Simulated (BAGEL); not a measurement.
# B3LYP/6-31G(d) (density fitting with qzvpp-jkfit, spherical functions) run of BH3O2 (SMILES OBO)

Aim: the energy change on altering one bond length of BH3O2 at B3LYP/6-31G* (density fitting with qzvpp-jkfit, spherical functions), from 2 runs. 

The calculation is run with BAGEL 1.2.2.

## 1. Starting point

BH3O2: 6 atoms, total charge 0, spin state singlet. As SMILES, `OBO`. The coordinates come from a PBE0-D4/def2-TZVP relaxation. This is one conformer, not always the lowest.

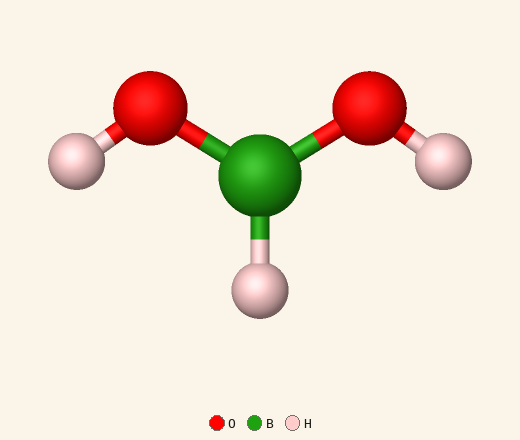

Viewed from a chosen angle; oxygen red, boron green, hydrogen pink.

## 2. The energy at B3LYP/6-31G(d) (density fitting with qzvpp-jkfit, spherical functions)

The input, input.json:

```json
{ "bagel" : [

{
  "title" : "molecule",
  "basis" : "6-31gs.json",
  "df_basis" : "qzvpp-jkfit",
  "angstrom" : true,
  "geometry" : [
    { "atom" : "O", "xyz" : [   -1.176200,   -0.524500,   -0.251800 ] },
    { "atom" : "B", "xyz" : [    0.049500,    0.028100,   -0.072900 ] },
    { "atom" : "O", "xyz" : [    0.580600,   -0.053800,    1.172500 ] },
    { "atom" : "H", "xyz" : [   -1.494700,   -0.433500,   -1.150600 ] },
    { "atom" : "H", "xyz" : [    0.637800,    0.565600,   -0.976100 ] },
    { "atom" : "H", "xyz" : [    1.445200,    0.354100,    1.232800 ] }
  ]
},
{
  "title" : "ks",
  "xc_func" : "b3lyp"
},
{
  "title" : "print",
  "file" : "orbitals.molden",
  "orbitals" : true
}

]}
```

The basis set 6-31G* is read from a file made from the Basis Set Exchange's data (not shown).

Run with:

```bash
$ BAGEL_NUM_THREADS=1 BAGEL input.json > input.out
```

Log:

```text
* using 1 threads per process

  ===============================================================
  ===============================================================

  *** Geometry ***

  { "atom" : "O", "xyz" : [     -2.222696,     -0.991161,     -0.475833 ] },
  { "atom" : "B", "xyz" : [      0.093541,      0.053101,     -0.137761 ] },
  { "atom" : "O", "xyz" : [      1.097175,     -0.101667,      2.215704 ] },
  { "atom" : "H", "xyz" : [     -2.824574,     -0.819196,     -2.174319 ] },
  { "atom" : "H", "xyz" : [      1.205267,      1.068829,     -1.844562 ] },
  { "atom" : "H", "xyz" : [      2.731032,      0.669152,      2.329654 ] },

  Number of auxiliary basis functions:      283

  Since a DF basis is specified, we compute 2- and 3-index integrals:
    o Being stored without compression. Storage requirement is 0.005 GB

  Number of basis functions:       48
  Number of electrons      :       24

    * METHOD: MOLECULE                             0.05

  *** Kohn-Sham DFT ***

    * Removing 9840 points whose weight is below 1.00e-10
    * Grid points: 79596

  === Nuclear Repulsion ===
    66.7052445314

       - DIIS with orbital gradients will be used.

  === KS iteration (b3lyp / 6-31gs.json) ===
      0       -160.79237625          0.16654031           0.10
      1       -152.62864673          0.21339211           0.08
      2       -164.26063423          0.18358152           0.07
      3       -176.83654395          0.04265485           0.07
      4       -177.06112998          0.02997746           0.07
      5       -177.12429016          0.02126844           0.07
      6       -177.15529893          0.01539729           0.07
      7       -177.18869816          0.00060064           0.07
      8       -177.18876162          0.00015786           0.07
      9       -177.18876434          0.00006123           0.07
     10       -177.18876454          0.00004851           0.07
     11       -177.18876488          0.00000348           0.07
     12       -177.18876488          0.00000264           0.07
     13       -177.18876488          0.00000033           0.07
     14       -177.18876488          0.00000003           0.07
     15       -177.18876488          0.00000001           0.07
    * SCF iteration converged.

    * Permanent dipole moment:
           (   -0.427406,    -0.390459,     0.656364) a.u.

    * METHOD: KS                                   1.41

    * METHOD: PRINT                                0.00

  ===============================================================
```

Wall time 1.6 s (1 thread of Arm Neoverse V2, shared host); peak memory 0.2 GiB.

## 3. The distorted shape at the same level

The input, job.json:

```json
{ "bagel" : [

{
  "title" : "molecule",
  "basis" : "6-31gs.json",
  "df_basis" : "qzvpp-jkfit",
  "angstrom" : true,
  "geometry" : [
    { "atom" : "O", "xyz" : [   -1.543939,   -0.690293,   -0.305474 ] },
    { "atom" : "B", "xyz" : [    0.049500,    0.028100,   -0.072900 ] },
    { "atom" : "O", "xyz" : [    0.580600,   -0.053800,    1.172500 ] },
    { "atom" : "H", "xyz" : [   -1.862439,   -0.599293,   -1.204274 ] },
    { "atom" : "H", "xyz" : [    0.637800,    0.565600,   -0.976100 ] },
    { "atom" : "H", "xyz" : [    1.445200,    0.354100,    1.232800 ] }
  ]
},
{ "title" : "ks", "xc_func" : "b3lyp" },
{ "title" : "print", "file" : "orbitals.molden", "orbitals" : true }

]}
```

The basis set 6-31G* is read from a file made from the Basis Set Exchange's data (not shown).

Run with:

```bash
$ BAGEL_NUM_THREADS=1 BAGEL job.json > job.out
```

Log:

```text
* using 1 threads per process

  ===============================================================
  ===============================================================

  *** Geometry ***

  { "atom" : "O", "xyz" : [     -2.917622,     -1.304465,     -0.577262 ] },
  { "atom" : "B", "xyz" : [      0.093541,      0.053101,     -0.137761 ] },
  { "atom" : "O", "xyz" : [      1.097175,     -0.101667,      2.215704 ] },
  { "atom" : "H", "xyz" : [     -3.519500,     -1.132500,     -2.275748 ] },
  { "atom" : "H", "xyz" : [      1.205267,      1.068829,     -1.844562 ] },
  { "atom" : "H", "xyz" : [      2.731032,      0.669152,      2.329654 ] },

  Number of auxiliary basis functions:      283

  Since a DF basis is specified, we compute 2- and 3-index integrals:
    o Being stored without compression. Storage requirement is 0.005 GB

  Number of basis functions:       48
  Number of electrons      :       24

    * METHOD: MOLECULE                             0.05

  *** Kohn-Sham DFT ***

    * Removing 9209 points whose weight is below 1.00e-10
    * Grid points: 80227

  === Nuclear Repulsion ===
    60.3509635778

       - DIIS with orbital gradients will be used.

  === KS iteration (b3lyp / 6-31gs.json) ===
      0       -160.72370578          0.16211474           0.10
      1       -152.92918096          0.21668345           0.08
      2       -164.24523209          0.17430621           0.07
      3       -176.93037933          0.02868882           0.07
      4       -177.09544854          0.01402362           0.07
      5       -177.10583656          0.01182518           0.07
      6       -177.11138174          0.00964193           0.07
      7       -177.12351297          0.00385681           0.07
      8       -177.12569183          0.00050956           0.07
      9       -177.12573595          0.00011370           0.07
     10       -177.12573775          0.00002830           0.07
     11       -177.12573781          0.00001902           0.07
     12       -177.12573786          0.00000213           0.07
     13       -177.12573787          0.00000035           0.07
     14       -177.12573787          0.00000022           0.07
     15       -177.12573787          0.00000007           0.07
     16       -177.12573787          0.00000001           0.07
     17       -177.12573787          0.00000001           0.07
    * SCF iteration converged.

    * Permanent dipole moment:
           (   -1.023746,    -0.625401,     0.446082) a.u.

    * METHOD: KS                                   1.56

    * METHOD: PRINT                                0.00

  ===============================================================
```

Wall time 1.8 s (1 thread of Arm Neoverse V2, shared host); peak memory 0.2 GiB.

## 4. What came out

Level: B3LYP/6-31G* (density fitting with qzvpp-jkfit, spherical functions).

| quantity | value |
| --- | --- |
| first shape: total energy | -177.18876 Eh |
| first shape: dipole moment | 2.22 D |
| first shape: HOMO energy | -8.53 eV |
| first shape: LUMO energy | 1.45 eV |
| first shape: HOMO–LUMO gap | 9.98 eV |
| distorted shape: total energy | -177.12574 Eh |
| distorted shape: dipole moment | 3.25 D |
| distorted shape: HOMO energy | -7.36 eV |
| distorted shape: LUMO energy | 0.05 eV |
| distorted shape: HOMO–LUMO gap | 7.41 eV |
| energy change with the O1–B2 bond stretched from 1.356 to 1.763 Å | 1.715 eV |

With the O1–B2 bond stretched from 1.356 to 1.763 Å the energy rises by 1.72 eV (40 kcal/mol). The first shape isn't relaxed at this level, so the change isn't measured from a minimum.
